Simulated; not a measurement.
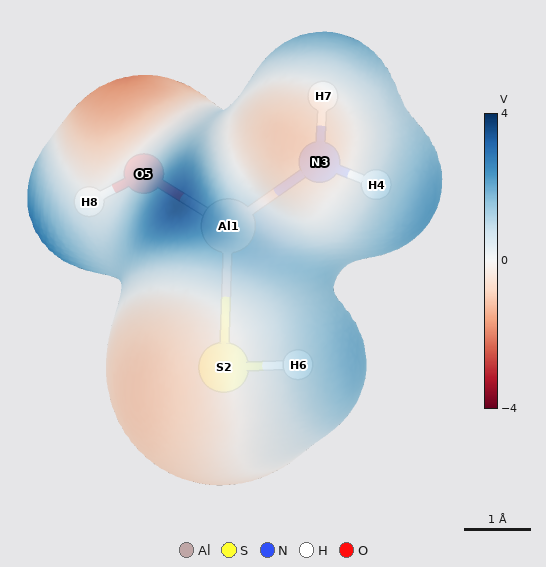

Figure. AlH₄NOS. The molecular electrostatic potential painted on the density surface at 0.004 e/bohr³, seen at a tilt; red is negative and blue positive.

These are results of RKS revPBE-D4/def2-SVP, not measurements.

Input file:

```
crystal:
  periodic: [false, false, false]
  atoms:
    - { symbol: Al, position_ang: [-0.636533, 0.604593, -0.805438] }
    - { symbol: S, position_ang: [0.746332, -1.102364, 1.985184] }
    - { symbol: "N", position_ang: [-0.039469, -0.895073, -1.370784] }
    - { symbol: H, position_ang: [0.453852, -1.639988, 0.763542] }
    - { symbol: O, position_ang: [-0.995328, 2.073562, -0.109745] }
    - { symbol: H, position_ang: [1.964825, -0.691075, 1.541838] }
    - { symbol: H, position_ang: [-0.242873, -1.243311, -2.320458] }
    - { symbol: H, position_ang: [-1.250807, 2.893655, 0.315861] }
basis:
  gaussian: { orbitals: def2-SVP }
hamiltonian:
  xc: revpbe
  dispersion: d4
relax:
  f_tol: 0.03
  max_steps: 50
output:
  orbitals: {}
```

Launched as:

```sh
dft run input.yaml --threads 2 --pin off --max-ram 3072MiB --backend cpu --events-out ev --progress --plain --runs-dir out
```

The fields are those of the run's last geometry, not of the input's.

Where is the surface potential most negative and most positive?

The most negative region (about −1.8 V) lies over O5, the most positive (about +3.3 V) over Al1. O5 is a likely acceptor of a hydrogen bond.

Run time: the revPBE-D4/def2-SVP relaxation behind this (8 atoms in its input) took 37 s of wall time on 2 threads of Intel Xeon Platinum 8488C (Sapphire Rapids), with a peak memory of 0.16 GiB. The host was shared, and the program was a development build.
